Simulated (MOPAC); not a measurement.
# C2H5ClGe (SMILES C[CH2][Ge][Cl]) at PM6-D3

Aim: the vertical ionisation energy of C2H5ClGe at PM6-D3, from 2 runs. 

Program for the calculation: MOPAC 23.2.5.

6 further runs of the same task are left out: 1 that didn't finish, 5 set aside as unsound or not needed.

## 1. The molecule

C2H5ClGe: 9 atoms, total charge 0, spin state singlet. SMILES: `C[CH2][Ge][Cl]`. Geometry: optimised at PM6-D3. This is one conformer, not always the lowest.

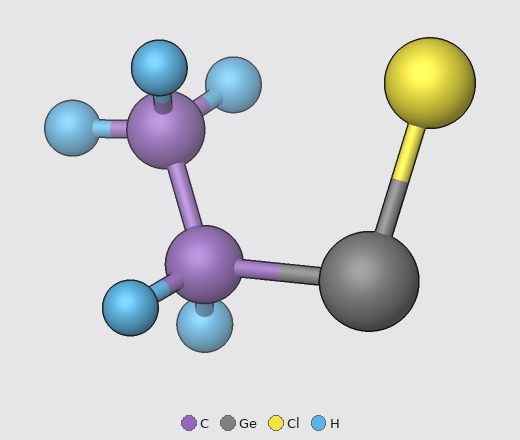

Viewed from a chosen angle; carbon purple, germanium grey, chlorine yellow, hydrogen blue.

## 2. The harmonic vibrations at PM6-D3

The input, run.mop:

```
PM6-D3 THERMO(298,398,100) FORCE AUX(PRECISION=9) THREADS=1

C[CH2][Ge][Cl]
C -0.142185 1 0.841378 1 -0.078253 1
C -0.083551 1 -0.458120 1 0.704035 1
Ge 0.508071 1 -2.025687 1 -0.310019 1
Cl 0.830185 1 -1.139355 1 -2.279840 1
H -0.837247 1 0.786533 1 -0.926754 1
H -0.476550 1 1.672024 1 0.556868 1
H 0.835481 1 1.125635 1 -0.489801 1
H 0.579949 1 -0.333369 1 1.583807 1
H -1.079284 1 -0.674058 1 1.141811 1
```

On the command line:

```console
mopac run.mop
```

run.out:

```text
MOPAC v23.2.5
PM6-D3 CALCULATION RESULTS
[...]
           Empirical Formula: C2 H5 Ge Cl  =     9 atoms
      MOLECULAR POINT GROUP   :   Cs
[...]
 DIPOLE           X         Y         Z       TOTAL
 POINT-CHG.     3.621    -1.328     0.032     3.857
 HYBRID        -2.465    -1.056    -0.016     2.682
 SUM            1.156    -2.384     0.017     2.649
          GRADIENT NORM =   0.08201
[...]
          ZERO POINT ENERGY      37.987 KCAL/MOL
[...]
 FREQUENCY            61.65         C 1 -- C 2         +25.4% (988.3%)      0.0%
[...]
 FREQUENCY           164.18         C 1 -- Ge3         +20.2% (299.0%)      8.9%
[...]
 FREQUENCY          2687.75         C 1 -- H 6         +64.3% ( 82.8%)     99.5%
[...]
 FREQUENCY          2693.60         C 1 -- H 5         +44.5% ( 68.9%)     97.6%
[...]
 FREQUENCY          2726.77         C 2 -- H 9         +47.4% ( 67.9%)     96.6%
[...]
 FREQUENCY          2784.55         C 1 -- H 7         +34.6% ( 56.8%)     95.7%
[...]
   TEMP. (K)   PARTITION FUNCTION   H.O.F.    ENTHALPY  HEAT CAPACITY ENTROPY
                                   KCAL/MOL   CAL/MOLE    CAL/K/MOL  CAL/K/MOL
 298.00  VIB.     0.1829D+02                  1983.9736    12.9055    12.4332
         ROT.     0.1779D+06                   888.2803     2.9808    27.0040
         INT.     0.3254D+07                  2872.2539    15.8863    39.4372
         TRA.     0.1552D+28                  1480.4672     4.9680    40.6564
         TOT.                      -14.808    4352.7210    20.8543    80.0937
 298.00  VIB.     0.1829D+02                  1983.9736    12.9055    12.4332
         ROT.     0.1779D+06                   888.2803     2.9808    27.0040
[...]
           FORCE CONSTANT IN CARTESIAN COORDINATES (Millidynes/A)
    ATOM   CHEMICAL       X               Y               Z
   NUMBER   SYMBOL  FORCE CONSTANT  FORCE CONSTANT  FORCE CONSTANT
      1       C        7.191111        6.212391        6.228463
      2       C        6.843670        4.815962        5.446733
      3      Ge        2.121089        2.720885        0.170564
      4      Cl        1.152142        0.823145        0.008139
      5       H        1.273859        1.315196        2.865890
      6       H        1.209506        3.626331        0.530284
      7       H        1.297587        1.345517        2.811841
      8       H        1.113611        1.447533        2.698846
      9       H        1.133544        1.481191        2.645256
[...]
 * JOB ENDED NORMALLY *
[...]
```

Wall time 0.2 s (1 thread of Arm Neoverse N1, shared host).

## 3. The doublet cation: the energy at PM6-D3

The input, run.mop:

```
UHF DOUBLET 1SCF DISP CHARGE=1 PM6-D3 THREADS=1 AUX(PRECISION=6)


C     -0.142185 1     0.841378 1    -0.078253 1
C     -0.083551 1    -0.458120 1     0.704035 1
Ge     0.508071 1    -2.025687 1    -0.310019 1
Cl     0.830185 1    -1.139355 1    -2.279840 1
H     -0.837247 1     0.786533 1    -0.926754 1
H     -0.476550 1     1.672024 1     0.556868 1
H      0.835481 1     1.125635 1    -0.489801 1
H      0.579949 1    -0.333369 1     1.583807 1
H     -1.079284 1    -0.674058 1     1.141811 1
```

On the command line:

```console
mopac run.mop
```

run.out:

```text
MOPAC v23.2.5
PM6-D3 CALCULATION RESULTS
[...]
           Empirical Formula: C2 H5 Ge Cl  =     9 atoms
      MOLECULAR POINT GROUP   :   Cs
[...]
     SCF FIELD WAS ACHIEVED
[...]
                              SUM =        176.52847 KCAL/MOL = FINAL HEAT OF FORMATION
          TOTAL ENERGY            =       -639.73939 EV
          ELECTRONIC ENERGY       =      -1943.26325 EV
          CORE-CORE REPULSION     =       1303.52385 EV
          COSMO AREA              =        128.10 SQUARE ANGSTROMS
          COSMO VOLUME            =        122.99 CUBIC ANGSTROMS
          IONIZATION POTENTIAL    =         14.419170 EV
          ALPHA SOMO LUMO (EV)    =        -14.419 -6.594
          BETA  SOMO LUMO (EV)    =        -15.863 -8.086
          NO. OF ALPHA ELECTRONS  =         12
          NO. OF BETA  ELECTRONS  =         11
          MOLECULAR WEIGHT        =        137.1045         POINT GROUP:  Cs
[...]
                             CARTESIAN COORDINATES
   1    C       -0.142185000     0.841378000    -0.078253000
   2    C       -0.083551000    -0.458120000     0.704035000
   3   Ge        0.508071000    -2.025687000    -0.310019000
   4   Cl        0.830185000    -1.139355000    -2.279840000
   5    H       -0.837247000     0.786533000    -0.926754000
   6    H       -0.476550000     1.672024000     0.556868000
   7    H        0.835481000     1.125635000    -0.489801000
   8    H        0.579949000    -0.333369000     1.583807000
   9    H       -1.079284000    -0.674058000     1.141811000
           Empirical Formula: C2 H5 Ge Cl  =     9 atoms
      MOLECULAR POINT GROUP   :   Cs
[...]
              NET ATOMIC CHARGES AND DIPOLE CONTRIBUTIONS
  ATOM NO.   TYPE          CHARGE      No. of ELECS.   s-Pop       p-Pop       d-Pop
    1          C          -0.427463        4.4275     1.08060     3.34686
    2          C          -0.474765        4.4748     1.13905     3.33571
    3         Ge           1.173259        2.8267     1.62179     1.20496
    4         Cl          -0.242083        7.2421     1.99792     5.24020     0.00396
    5          H           0.177029        0.8230     0.82297
    6          H           0.203014        0.7970     0.79699
    7          H           0.176848        0.8232     0.82315
    8          H           0.207027        0.7930     0.79297
    9          H           0.207133        0.7929     0.79287
 DIPOLE           X         Y         Z       TOTAL
 POINT-CHG.    -0.777    -2.206     4.800     5.339
 HYBRID         0.000     0.781    -0.642     1.011
 SUM           -0.777    -1.425     4.157     4.463
[...]
                    (S**2)  =    0.760246
[...]
 * JOB ENDED NORMALLY *
[...]
```

Run time: 0.04 s. Hardware: 1 thread of Arm Neoverse N1, shared host.

## 4. Outcome

Level: PM6-D3.

```
                                          quantity           value
                  run 2, PM6-D3: heat of formation  -14.8 kcal/mol
         run 2, PM6-D3: lowest harmonic wavenumber         62 cm⁻¹
        run 2, PM6-D3: highest harmonic wavenumber       2785 cm⁻¹
                  run 2, PM6-D3: zero-point energy    158.9 kJ/mol
                      doublet cation: total energy    -23.50999 Eh
        doublet cation: HOMO energy (over α and β)       -14.42 eV
        doublet cation: LUMO energy (over α and β)        -8.09 eV
                 doublet cation: dispersion energy    -7.86 kJ/mol
                 doublet cation: heat of formation  176.5 kcal/mol
                              doublet cation: ⟨S²⟩           0.760
vertical ionisation energy (to the doublet cation)        8.297 eV
```

**Reading.** The vertical ionisation energy comes to 8.30 eV (191 kcal/mol). All 21 modes (run 2, PM6-D3) are real, so the shape is a minimum at this level.
